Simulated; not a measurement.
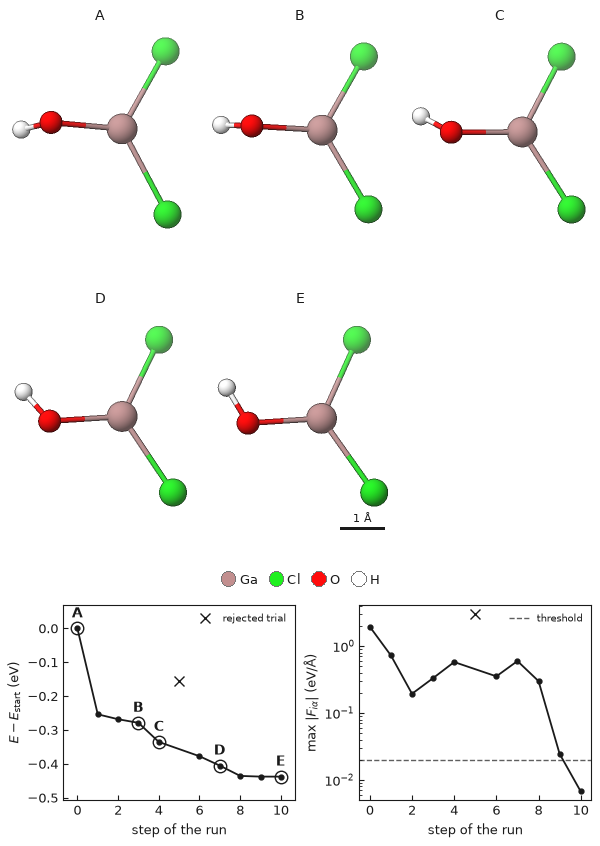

Frames of a relaxation of GaHOCl2, marked on the history of the run. A ball-and-stick model, seen at a tilt.

The run prepares the start of a later molecular dynamics calculation, from a guessed geometry.

The calculation used RKS r2SCANh/def2-SVP.

Input
```yaml
crystal:
  periodic: [false, false, false]
  atoms:
    - { symbol: Ga, position_ang: [0.0, 0.0, 0.0] }
    - { symbol: Cl, position_ang: [0.0, 0.0, 2.24] }
    - { symbol: O, position_ang: [1.5501, 0.0, -0.895] }
    - { symbol: H, position_ang: [1.85, -0.9519, -1.0499] }
    - { symbol: Cl, position_ang: [-1.9398, 0.0, -1.12] }
basis:
  gaussian: { orbitals: def2-SVP }
hamiltonian:
  xc: r2scanh
relax:
  f_tol: 0.02
  max_steps: 40
```

Launched with:
```bash
dft run input.yaml --threads 2 --pin off --max-ram 3072MiB --backend cpu --events-out ev --progress --plain --runs-dir out
```

### Describe the path.

The atom that moves furthest after the best rigid fit is H4 (0.64 Å). Largest moves by element: H 0.64 Å, O 0.54 Å, Cl 0.24 Å, Ga 0.17 Å. Near-neighbour distances that change, for instance: Ga1–Cl5 2.240 → 2.115 Å, Ga1–Cl2 2.240 → 2.128 Å, O3–H4 1.010 → 0.964 Å, Ga1–O3 1.790 → 1.760 Å. Among the angles between lasting bonds that change: Ga1–O3–H4 109.5° → 113.8°. Among other motions, groups turn about Ga1–O3 by about 90°. The energy falls by 0.437 eV in 9 accepted moves (10 points after the start). The largest force component goes from 1.9 to 0.0067 eV/Å. The line search rejected the trial step at point 5 of the run, counted from 0. From step 0 to 3: Cl2 moves most (0.13 Å), energy −0.279 eV. From step 3 to 4: H4 moves most (0.20 Å), energy −0.056 eV. From step 4 to 7: H4 moves most (0.20 Å), energy −0.070 eV. From step 7 to 10: H4 moves most (0.16 Å), energy −0.032 eV.

Timing: the r2SCANh/def2-SVP relaxation behind this (5 atoms in its input) needed 14 s of wall time on 2 threads of AMD EPYC 9R45 (Zen 5), with a peak memory of 0.23 GiB. The host was shared, and the program was a development build.
